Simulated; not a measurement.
**BF2GeN (SMILES FB(F)[N+]#[Ge-]): density, localisation and related maps**

```yaml
atoms:
  - { symbol: B, position_ang: [-0.9496, -2.2140, -0.8594] }
  - { symbol: F, position_ang: [-0.4873, -3.3614, -1.3523] }
  - { symbol: F, position_ang: [-2.0922, -2.2903, -0.1799] }
  - { symbol: Ge, position_ang: [0.5333, 0.4527, -1.2658] }
  - { symbol: N, position_ang: [-0.2709, -0.9935, -1.0454] }
```

Geometry: B3LYP-D3(BJ)/def2-SVP.

Method: isolated molecule in a Gaussian basis; Kohn-Sham density functional theory, functional PBE0.

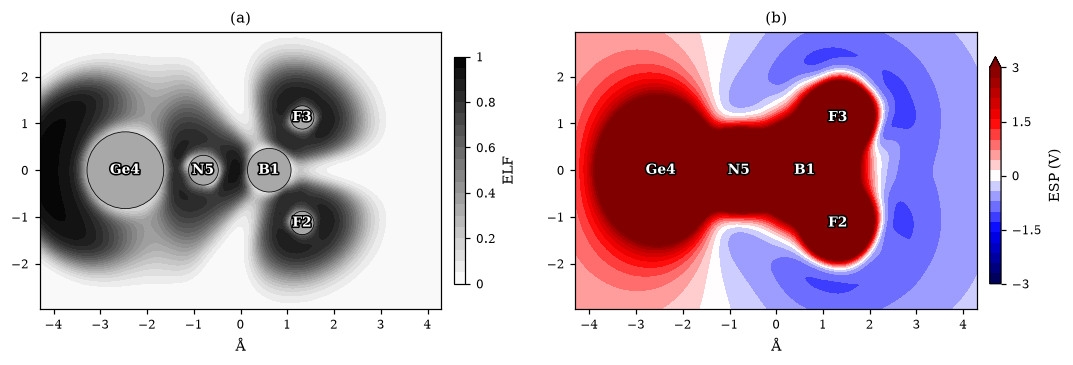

Figure 1. (a) ELF; (b) electrostatic potential on the molecular plane. Grey discs cover the atomic cores in the ELF map.

**Read the bonding off the picture.**

The plane passes through B, F, Ge and N nuclei.
B–F (1.33 Å): the ELF peaks at about 0.85 between the atoms; a polar covalent bond.
B–N (1.41 Å): the ELF peaks at about 0.90 between the atoms; a polar covalent bond.
Ge–N (1.67 Å): the ELF peaks at about 0.80 in the valence shell of N, 0.6 Å from its nucleus, and is about 0.30 at the midpoint.
The ELF also peaks beside F2 and F3, away from the bonds: lone-pair regions.
In this plane, outside the dense part of the molecule, the potential is most negative (−1.1 V) near F2 and F3.

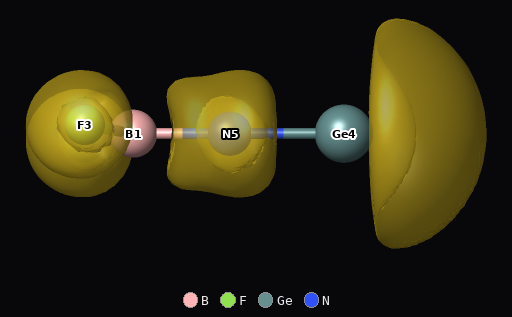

Figure 2. Isosurface of the ELF at 0.75 (yellow), seen from one side. Core shells and regions of very low density are left out.

**Identify the bonds, lone pairs and shells in this picture.**

The ELF exceeds this value in two regions on F in which the atom's valence shell and bonds are merged, one region on N in which the atom's valence shell and bonds are merged and one lobe on Ge, pointing away from the bonds (lone pairs).

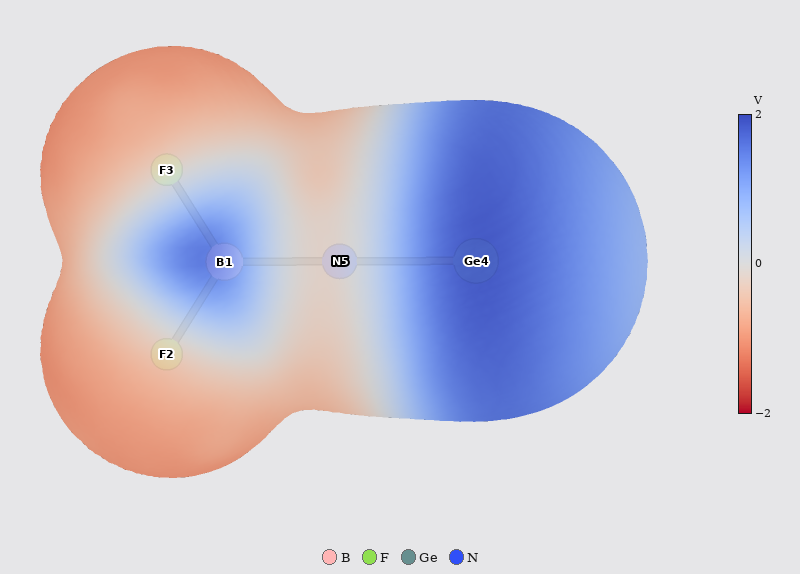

Figure 3. The electrostatic potential painted on the density surface at 0.002 e/bohr³, seen across its widest extent; the colour scale runs from red (negative) to blue (positive).

**Which sites attract a positive test charge, and which a negative one?**

A positive charge is drawn to the negative regions and a negative charge to the positive ones. The most negative region (about −1.1 V) lies over F2 and F3, the most positive (about +1.9 V) over Ge4.

**What dipole moment does the calculation give?**

Its dipole moment is 3.97 D.

The run behind this (5 atoms in its input) took 6.3 s on one thread of Intel Xeon 6975P-C (Granite Rapids). Launch command: `dft run input.yaml --threads 1 --pin off --max-ram 2610MiB --events-out events.jsonl --progress --plain --runs-dir runs`. The host was shared, so the time is rough. The program was a development build.
